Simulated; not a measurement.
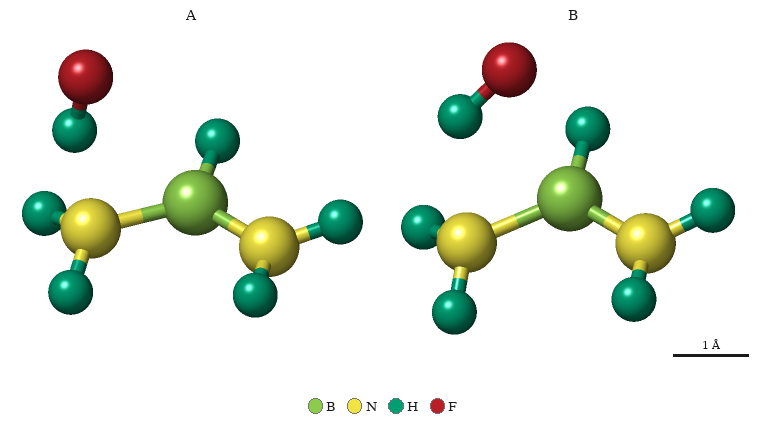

Two geometries of BN2H6F, drawn at one scale. One is the start of a relaxation, the other its converged end. Style: ball-and-stick. Shown at a tilt.

Level of theory: RKS B3LYP-D4/6-31G*. (no spin polarisation; force threshold 0.03 eV/Å; at most 50 steps)

### Which of the two is the end point?

Structure A is the relaxed one. The run was meant to prepare an end point of a later path (reaction) calculation, from a guessed geometry; whether the relaxed structure still is that end point isn't judged here. The energy falls by 26.3 kJ/mol in 6 accepted moves (7 points after the start). The largest force component goes from 1.7 to 0.023 eV/Å. The line search rejected the trial step at point 5 of the run, counted from 0. The largest move after the best rigid fit is that of the F atom, 0.60 Å. By element the largest moves are F 0.60 Å, H 0.34 Å, N 0.23 Å, B 0.14 Å. Among the contacts that change: B–N 1.499 → 1.446 Å, F–H 0.933 → 0.958 Å, B–N 1.407 → 1.402 Å. Cost: 23 s on 1 thread of Arm Neoverse V1, on a shared host, peak memory 0.14 GiB.

Limits of the set-up: the start holds two separate molecules, 2.2 Å apart at their closest, whose relative position is a soft coordinate.
